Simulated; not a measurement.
# honeycomb AlN 6 layers: electron bands

Honeycomb AlN 6 layers, with a = 3.252 Å in the plane. The bands below were taken from a PBE calculation by the program (a plane-wave cutoff of 420 eV and 18 × 18 × 1 k-points). Zero is the top of the valence band.

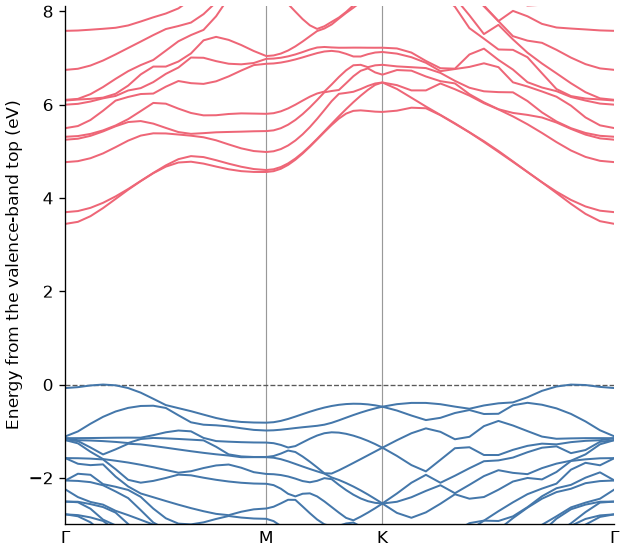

On the lines shown, the highest filled state is between Γ and M (about 19 % of the way from Γ), the lowest empty one at Γ. That makes an indirect gap of 3.44 eV. Vertical transitions start at 3.52 eV, at Γ. Another maximum, between Γ and K (about 19 % of the way from Γ), lies only 1 meV lower. Gaps from PBE tend to fall short of measured ones, often by a third or more.

| point | highest filled (eV) | lowest empty (eV) | difference (eV) |
| --- | --- | --- | --- |
| Γ | −0.08 | 3.44 | 3.52 |
| M | −0.82 | 4.56 | 5.37 |
| K | −0.47 | 5.84 | 6.32 |

Measured cost: 35 s on 2 threads of Arm Neoverse V2, shared host (SCF, bands and DOS, PBE-D3(BJ), AlN, 12 atoms, k-mesh 18×18×1, cutoff 420 eV).
